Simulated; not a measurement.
# AlPH (doublet): trial inputs and their diagnosis at distance Al1–P2 = 3.388 Å

2 inputs are run for AlPH (doublet) as typed; the log has to tell whether the result can be used and what must change.

Computed with an electronic-structure code, Gaussian basis. Level: the settings change from run to run.

24 further runs of the same task are left out: 22 that didn't finish, 2 set aside as unsound or not needed.

### Step 1. The system

The geometry derives from a PBE0/def2-TZVP stationary point (not a proven minimum). One bond is set to the value named and the two fragments are kept rigid.

3 atoms, charge 0, spin multiplicity 2.

Atoms are counted from 1 here; the program's logs count them from 0.

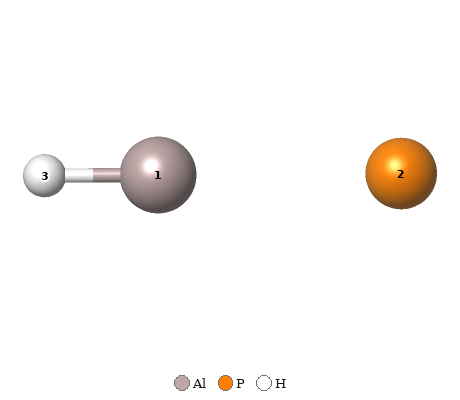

The structure; aluminium light grey, phosphorus orange, hydrogen white; atoms are numbered from 1 in the order of the file.

### Step 2. Try 1

in.yaml

```yaml
crystal:
  periodic: [false, false, false]
  atoms:
    - {symbol: Al, position_ang: [0.000000, 0.000000, 0.602200]}
    - {symbol: P, position_ang: [0.000000, 0.000000, -2.785800]}
    - {symbol: H, position_ang: [0.000000, 0.000000, 2.183600]}
basis:
  gaussian: {orbitals: 6-31G}
correlation: {active_space: {window: {electrons: 3, orbitals: 3}}}
accuracy: high
magnetization: {spin_polarized: true, initial_magnetization: 1}
```

On the command line:

```console
$ dft run in.yaml --threads 1 --pin off --events-out ev --progress --plain --max-ram 2393MiB
```

Output:

```text
Error: invalid value for `correlation.active_space`: it starts from restricted Hartree–Fock orbitals; set hamiltonian.xc: hf without magnetization.spin_polarized
```

Run time: 0.03 s. Hardware: 1 thread of Arm Neoverse V1, shared host.

**Diagnosis.** The run was refused. An active space is asked on unrestricted orbitals. To mend it, drop spin_polarized: true.

### Step 3. Try 2

in.yaml

```yaml
crystal:
  periodic: [false, false, false]
  atoms:
    - {symbol: Al, position_ang: [0.000000, 0.000000, 0.602200]}
    - {symbol: P, position_ang: [0.000000, 0.000000, -2.785800]}
    - {symbol: H, position_ang: [0.000000, 0.000000, 2.183600]}
basis:
  gaussian: {orbitals: cc-pVDZ}
magnetization: {spin_polarized: false, initial_magnetization: 1}
hamiltonian: {xc: pbe0}
correlation: {method: sc_nevpt2, electrons: outside_noble_gas, active_space: {window: {electrons: 3, orbitals: 3}}}
accuracy: high
```

Same command.

Output:

```text
Error: invalid value for `correlation.active_space`: it starts from restricted Hartree–Fock orbitals; set hamiltonian.xc: hf without magnetization.spin_polarized
```

Wall time 0.03 s (1 thread of Arm Neoverse V1, shared host).

What is wrong: The run was refused. An active space is asked on a functional's orbitals. Fix: start from Hartree-Fock.

### Step 4. How the runs ended

```tsv
try	level	ended	cause	time
1	CASSCF(3,3)/6-31G	refused	an active space is asked on unrestricted orbitals	0.03 s
2	NEVPT2(3,3)/cc-pVDZ	refused	an active space is asked on a functional's orbitals	0.03 s
```

2 refused.
